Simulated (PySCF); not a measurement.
C₂H₁₀Si₄ (SMILES C#C[SiH2][SiH]([SiH3])[SiH3])

The calculation's input:

```
{"job": {"kind": "nmr", "xc": "PBE0", "basis": "pcSseg-1"}, "charge": 0, "multiplicity": 1}
C      3.059588     0.072475     1.377875
C      2.460104    -0.138398     0.357313
Si     1.504334    -0.436317    -1.198685
Si    -0.750776     0.001724    -0.768429
Si    -1.076478     2.085155     0.215370
Si    -1.797093    -1.745659     0.356807
H      3.594105     0.252486     2.266659
H      2.130583     0.429774    -2.208358
H      1.801739    -1.825689    -1.578232
H     -1.369004     0.062029    -2.118299
H     -2.012866     2.017919     1.341263
H      0.181039     2.623827     0.738333
H     -1.617313     3.093337    -0.698857
H     -1.978902    -1.425976     1.775189
H     -3.123008    -2.075033    -0.170956
H     -1.013650    -2.982710     0.301596
```

Run with:

```sh
OMP_NUM_THREADS=1 python probes_run.py task.json out
```

Geometry: GFN2-xTB.

Level of theory: PySCF, PBE0/pcSseg-1, SCF density, gas phase, non-relativistic.

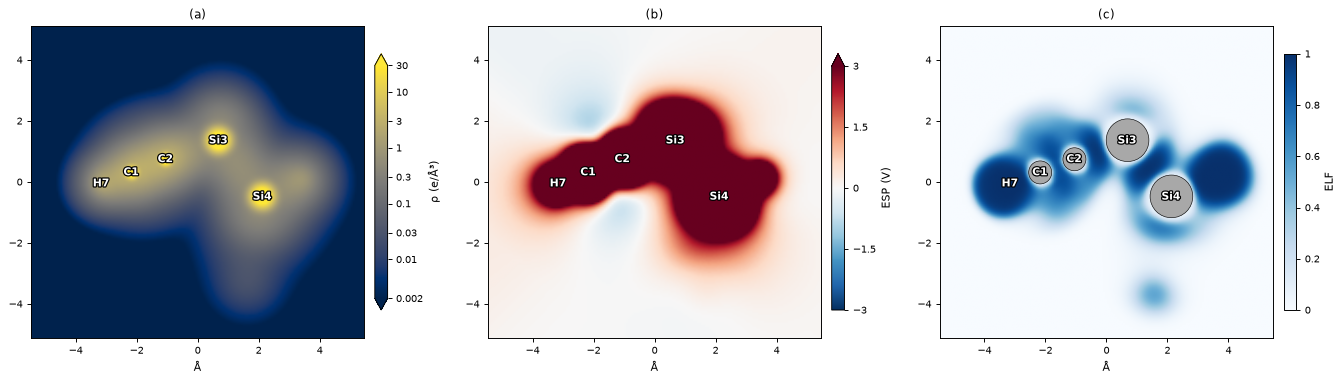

Figure 1. (a) total electron density; (b) molecular electrostatic potential; (c) ELF on the plane of atoms C2, Si3 and Si4. Grey discs cover the atomic cores in the ELF map.

Q: What do the fields say about this system?

A:
- The plane passes through C, Si and H nuclei.
- C–C (1.20 Å): the density is about 2.8 e/Å³ at the midpoint; the ELF peaks at about 0.85 between the atoms: a short, multiple covalent bond.
- C–Si (1.85 Å): the density is about 0.91 e/Å³ at the midpoint; the ELF peaks at about 0.95 between the atoms; a covalent bond.
- Si–Si (2.34 Å): ρ is about 0.63 e/Å³ halfway; the ELF peaks at about 1 between the atoms: a covalent bond.
- C–H (1.05 Å): ρ is about 2.1 e/Å³ halfway; the ELF climbs to about 1 towards the hydrogen, as it does in any bond to H (a covalent bond by its length).
- In this plane, outside the dense part of the molecule, the potential is most negative (−0.9 V) near C2.

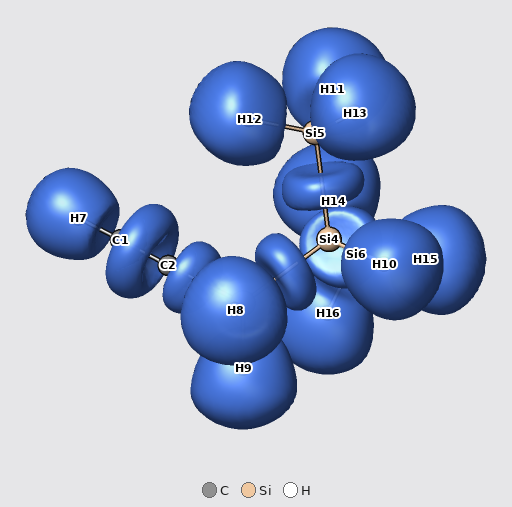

Figure 2. Isosurface of the electron localisation function at 0.75 (blue), seen at an oblique angle. Core shells and regions of very low density are left out.

Q: Identify the bonds, lone pairs and shells in this picture.

A: The surface consists of one region between bonded C–C atoms (shared pairs), one region between bonded C–Si atoms (shared pairs), three regions between bonded Si–Si atoms (shared pairs) and ten regions around hydrogen nuclei.

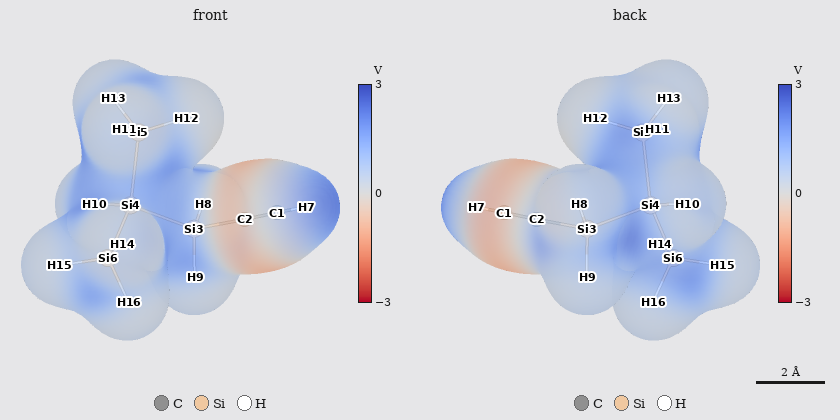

Figure 3. The electrostatic potential painted on the density surface at 0.004 e/bohr³, seen from the front and from behind; red is negative and blue positive.

Q: Describe the electrostatic potential map.

A: The most negative region (about −0.9 V, or −21 kcal/mol for a unit charge) lies over C1 and C2, the most positive (about +2.2 V, or +51 kcal/mol for a unit charge) over Si3 and H7.

Cost: the PBE0/pcSseg-1 NMR shielding run behind this (16 atoms in its input) took 62 s of wall time on one thread of Arm Neoverse N1, with a peak memory of 0.88 GiB. The host was shared with other jobs.
